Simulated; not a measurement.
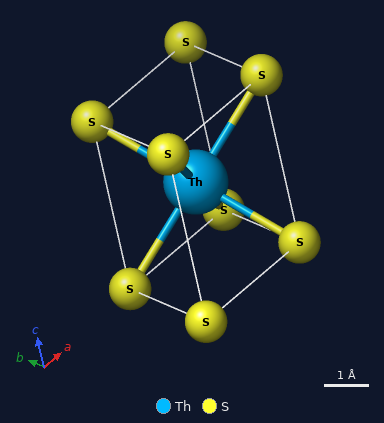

Ball-and-stick representation of a periodic structure, projected slightly off an axis. Thin lines show the simulation cell, with boundary atoms drawn in all their periodic places.

Input for the calculation:
```yaml
crystal:
  lattice:
    - [0.0, 2.9148246038, 2.9148246038]
    - [2.9148246038, 0.0, 2.9148246038]
    - [2.9148246038, 2.9148246038, 0.0]
  atoms:
    - { symbol: Th, position: [0.5, 0.5, 0.5] }
    - { symbol: S, position: [0.0, 0.0, 0.0] }
basis:
  ecutwfc: 420
  ecutrho_ratio: 4
kpoints:
  mp_grid: { grid: [10, 10, 10] }
hamiltonian:
  xc: pbesol
scf:
  occupations: { method: gaussian, width: 0.05 }
output:
  forces: true
  stress: true
  eigenvalues: true
```
Run as:
```sh
dft run input.yaml --threads 4 --pin off --max-ram 4096MiB --backend cpu --events-out ev --progress --plain --runs-dir out
```

The numbers come from DFT PBEsol, scalar-relativistic, plane waves, PAW, using a 420 eV plane-wave basis, a 10×10×10 sampling of the Brillouin zone, Gaussian smearing of 0.05 eV, no spin polarisation.

### What does the calculation say: metal or gapped?

No gap: in this calculation bands cross the Fermi level.

### State the hydrostatic pressure.

The computed pressure is -9.8 GPa (stretched: it would shrink).

It goes back to a structure type known for this compound. Earlier steps of the study may have refined or changed the cell and positions. It was the input of a calculation with the program.

At this level of theory the cell isn't at rest (stretched, at -10 GPa), so its distances can differ from those at equilibrium, the more so the softer the solid.

Run time: a run of the PBEsol single point behind this (2 atoms in its input) needed 1.3 s on 4 threads (processor not recorded). The program was a development build.
